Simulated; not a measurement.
# La on Mg(0001): the work function

The potential energy of an electron, averaged over planes parallel to the surface, for a clean slab of Mg(0001) and one with La on its upper face (PBE). Zero is each slab's Fermi level.

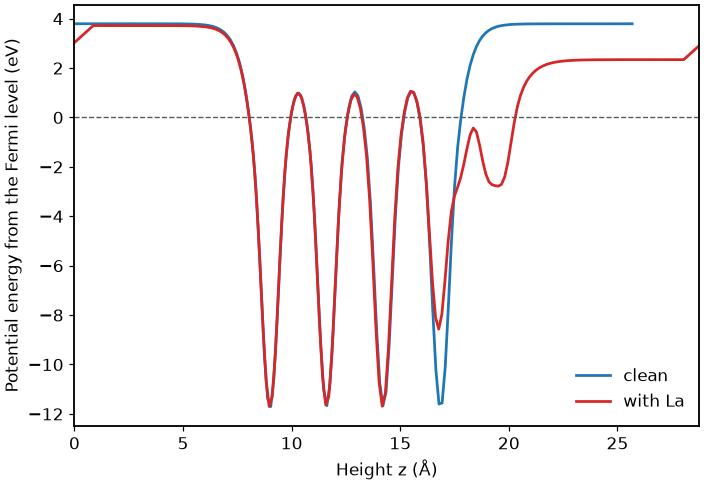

There is one La atom to 35.7 Å² of surface. La lowers the work function of the covered face from 3.79 to 2.34 eV; the bare lower face of the same slab stays at 3.72 eV. A drop means that the layer carries a dipole with its positive end outwards, of 0.29 e Å for each adsorbate. The slopes at the cell's edges are the counter-step of the dipole correction.

Values given without a source come from calculations.

Measured cost of the runs behind these results (PBE, cutoff 420 eV), all on 4 threads of Arm Neoverse V1, shared host:

| run | formula | atoms | k-mesh | wall time |
| --- | --- | --- | --- | --- |
| relaxation of atoms | Mg | 4 | 12×12×1 | 4.4 s |
| relaxation of atoms and DOS | LaMg16 | 17 | 6×6×1 | 2.3 min |
